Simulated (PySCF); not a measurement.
# BH3O− (SMILES [BH2-]O): UMP2/STO-3G

Aim: the energy change on altering one bond length of BH3O− at UMP2/STO-3G, from 2 runs. The job is set up through a Python script.

The results are computed with PySCF 2.14.0.

8 further runs of the same task are left out: 8 set aside as unsound or not needed.

**1. The molecule**

The species is BH3O− (5 atoms), meant as a doublet with charge -1. As SMILES, `[BH2-]O`. The coordinates come from a GFN2-xTB relaxation.

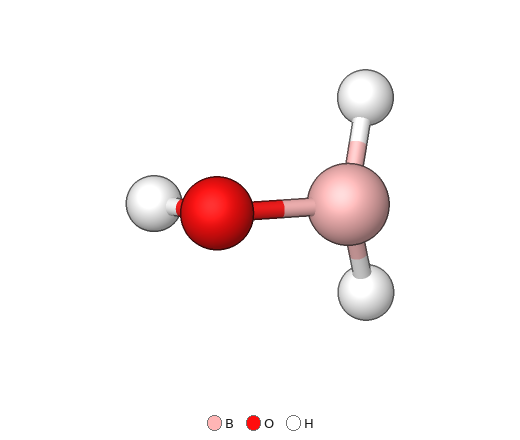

Viewed from a chosen angle; boron pink, oxygen red, hydrogen white.

**2. The energy at UMP2/STO-3G**

Input file input.xyz:

```xyz
5

B     -0.558550    -0.234200     0.180320
O      0.255120     1.054670     0.280220
H      0.033680    -1.207330     0.735040
H     -0.823360    -0.530130    -1.022660
H      1.093110     0.916990    -0.172930
```

Input file input.py:

```python
from pyscf import gto, scf, mp

system = gto.Mole()
system.atom = 'input.xyz'
system.max_memory = 1860
system.verbose = 3
system.spin = 1
system.charge = -1
system.basis = 'sto-3g'
system.build()

mf = scf.UHF(system)
mf.conv_tol = 1e-10
mf.kernel()
if not mf.converged:
    mf = mf.newton().run(mf.mo_coeff, mf.mo_occ)

pt = mp.MP2(mf, frozen=2).run()
etot = pt.e_tot
print('E = %.10f Eh' % etot)
```

On the command line:

```bash
$ OMP_NUM_THREADS=1 python input.py
```

The log of the run:

```text
converged SCF energy = -99.7346517863651  <S^2> = 0.75599067  2S+1 = 2.0059817
E(UMP2) = -99.7976277361201  E_corr = -0.0629759497549798
E(SCS-UMP2) = -99.8054329275678  E_corr = -0.0707811412027643
E = -99.7976277361 Eh
```

It took 0.54 s on 1 thread of Intel Xeon 6975P-C (Granite Rapids), shared host; peak memory 0.11 GiB.

**3. The distorted shape**

Input file input.py:

```python
from pyscf import gto, scf, mp

system = gto.M(
    atom='''
B   -1.269214   0.933537  -0.485333
O   -0.455544   2.222407  -0.385433
H    0.033680  -1.207330   0.735040
H   -1.534024   0.637607  -1.688313
H    0.382446   2.084727  -0.838583
''',
    max_memory=1860,
    verbose=4,
    charge=-1,
    basis='sto-3g',
    spin=1,
)

mf = scf.UHF(system)
mf.conv_tol = 1e-10
mf.kernel()
if not mf.converged:
    mf = mf.newton().run(mf.mo_coeff, mf.mo_occ)

pt = mp.MP2(mf, frozen=2).run()
e_final = pt.e_tot
print('E = %.10f Eh' % e_final)
```

On the command line:

```bash
$ OMP_NUM_THREADS=1 python input.py
```

The log of the run:

```text
PySCF version 2.14.0

[INPUT] num. atoms = 5
[INPUT] num. electrons = 17
[INPUT] charge = -1
[INPUT] spin (= nelec alpha-beta = 2S) = 1
[INPUT] symmetry False subgroup None
[INPUT] Mole.unit = angstrom
[INPUT] Symbol           X                Y                Z      unit          X                Y                Z       unit  Magmom
[INPUT]  1 B     -1.269214000000   0.933537000000  -0.485333000000 AA   -2.398466853464   1.764129257148  -0.917146449214 Bohr   0.0
[INPUT]  2 O     -0.455544000000   2.222407000000  -0.385433000000 AA   -0.860853397689   4.199740567316  -0.728362809369 Bohr   0.0
[INPUT]  3 H      0.033680000000  -1.207330000000   0.735040000000 AA    0.063645975875  -2.281523041971   1.389024290600 Bohr   0.0
[INPUT]  4 H     -1.534024000000   0.637607000000  -1.688313000000 AA   -2.898885228510   1.204902605106  -3.190449182543 Bohr   0.0
[INPUT]  5 H      0.382446000000   2.084727000000  -0.838583000000 AA    0.722718197435   3.939563074486  -1.584692202716 Bohr   0.0

nuclear repulsion = 26.0834674971284
number of shells = 9
number of NR pGTOs = 39
number of NR cGTOs = 13
basis = sto-3g
ecp = {}

[... 93 lines left out ...]
converged SCF energy = -99.534593122025  <S^2> = 1.3072753  2S+1 = 2.4958168
[... 1 line left out ...]
******** <class 'pyscf.mp.ump2.UMP2'> ********
nocc = (np.int64(7), np.int64(6)), nmo = (11, 11)
frozen orbitals 2
E(UMP2) = -99.5918299898133  E_corr = -0.0572368677883099
E(SCS-UMP2) = -99.5972331712385  E_corr = -0.0626400492134742
E_corr(same-spin) = -0.00697406784518967
E_corr(oppo-spin) = -0.0502627999431202
E = -99.5918299898 Eh
```

It took 0.5 s on 1 thread of Intel Xeon 6975P-C (Granite Rapids), shared host; peak memory 0.11 GiB.

**4. Results**

Level: UMP2/STO-3G, 2 core orbitals frozen.

```
                                                                   quantity         value
                                                  first shape: total energy  -99.79763 Eh
    first shape: HOMO energy (Hartree–Fock orbitals) (highest over α and β)       2.84 eV
     first shape: LUMO energy (Hartree–Fock orbitals) (lowest over α and β)      19.16 eV
                   first shape: correlation energy (2 core orbitals frozen)     -63.0 mEh
                             first shape: ⟨S²⟩ of the reference determinant         0.756
                                              distorted shape: total energy  -99.59183 Eh
distorted shape: HOMO energy (Hartree–Fock orbitals) (highest over α and β)       4.59 eV
 distorted shape: LUMO energy (Hartree–Fock orbitals) (lowest over α and β)      13.67 eV
               distorted shape: correlation energy (2 core orbitals frozen)     -57.2 mEh
                         distorted shape: ⟨S²⟩ of the reference determinant         1.307
          energy change with the B1–H3 bond stretched from 1.267 to 2.787 Å      5.600 eV
```

What this shows: With the B1–H3 bond stretched from 1.267 to 2.787 Å the energy rises by 5.60 eV (540 kJ/mol). The first shape isn't relaxed at this level, so the change isn't measured from a minimum. The minimal basis adds a large error of its own. The HOMO (first shape) lies at positive energy, 2.84 eV: the electron is unbound at this level or held by a compact basis; values depend on the basis. ⟨S²⟩ (distorted shape) is 1.31 where a pure doublet has 0.75: the reference is spin-contaminated. Mulliken charges (distorted shape) of the mean-field density run from -0.46 on O2 to +0.07 on H5; they depend strongly on the basis. The HOMO (distorted shape) lies at positive energy, 4.59 eV: the electron is unbound at this level or held by a compact basis; values depend on the basis.
